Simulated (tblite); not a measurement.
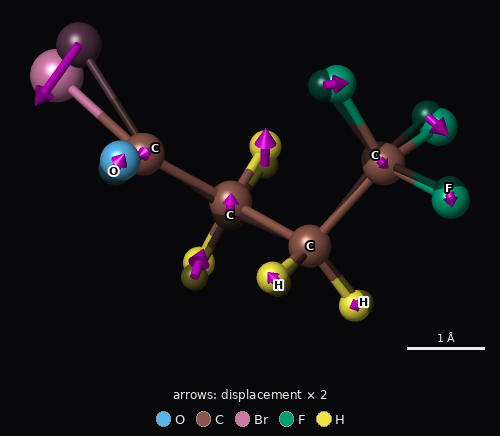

This is a relaxation of C₄H₄BrF₃O. The starting structure is drawn faded, the final one solid; purple arrows show the displacements, 2 times their true length. The two geometries are superimposed by the best rigid fit.

The picture is a ball-and-stick view, seen at a tilt.

Level of theory: GFN2-xTB geometry optimisation, gas phase in tblite 0.8.0. 

**Atoms of which element are displaced furthest, and by how much?**

Bromine: up to 0.53 Å, against 0.28 Å for hydrogen.

**What did the optimiser do to the structure, and how much energy did it gain?**

The atom that moves furthest after the best rigid fit is the Br atom (0.53 Å). By element the largest moves are Br 0.53 Å, H 0.28 Å, F 0.20 Å, O 0.13 Å, C 0.13 Å. Among the contacts that change: C–O 1.220 → 1.178 Å, Br–C 1.932 → 1.963 Å, C–H 1.106 → 1.093 Å, C–C 1.506 → 1.519 Å. Among the angles between lasting bonds that change: Br–C–C 118.9° → 111.0°, O–C–C 125.3° → 129.4°, O–C–Br 115.7° → 119.6°. Groups turn about C–C by about 20°. After 47 geometry steps the energy has fallen by 0.157 eV.
